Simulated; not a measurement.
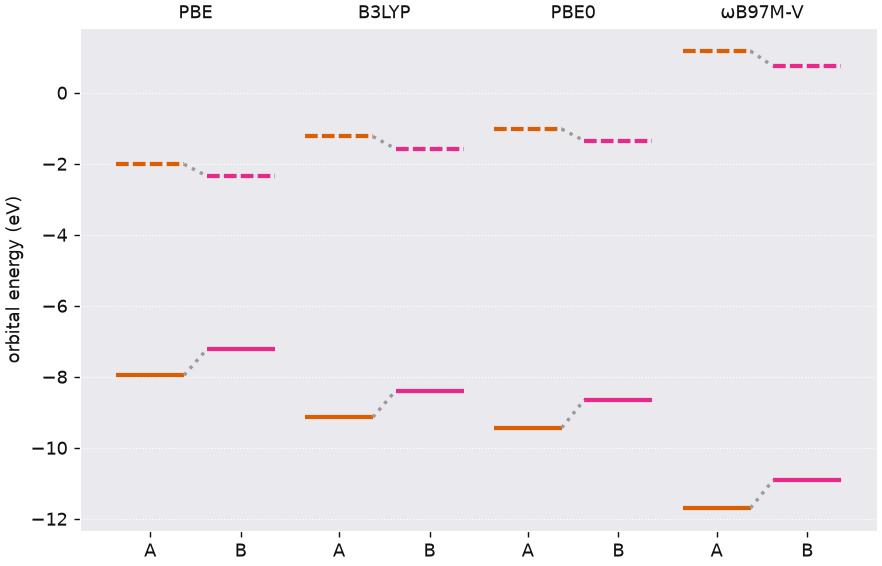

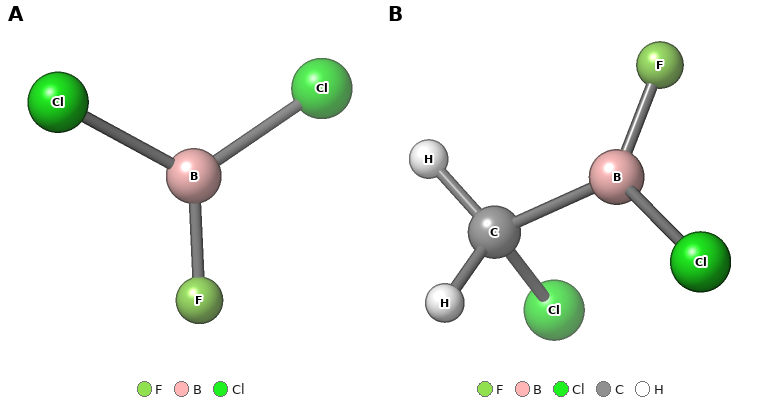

One change: A, BCl₂F (SMILES FB(Cl)Cl), becomes B, CH₂BCl₂F (SMILES FB(Cl)CCl). Cl on B is replaced by CH₂Cl (bound through C). HOMO (solid) and LUMO (dashed) computed in def2-TZVPP at PBE0-D4/def2-TZVP geometries, both minima by their frequencies, gas phase. Empty levels above zero depend strongly on the basis.

What does the change do to HOMO and LUMO?

Answer. PBE: the HOMO rises by 0.73 eV, the LUMO falls by 0.33 eV, and the separation goes from 5.94 to 4.89 eV. B3LYP: the HOMO rises by 0.74 eV, the LUMO falls by 0.34 eV, and the separation goes from 7.90 to 6.82 eV. PBE0: the HOMO rises by 0.79 eV, the LUMO falls by 0.33 eV, and the separation goes from 8.41 to 7.29 eV. ωB97M-V: the HOMO rises by 0.79 eV, the LUMO falls by 0.42 eV, and the separation goes from 12.87 to 11.66 eV.

Do the functionals agree on the effect?

Answer. They agree on the direction for both levels; the HOMO shift lies between 0.73 and 0.79 eV and the LUMO shift between −0.42 and −0.33 eV, while the separations themselves differ by up to 6.9 eV between functionals.

Caveats: one conformer of each flexible molecule.
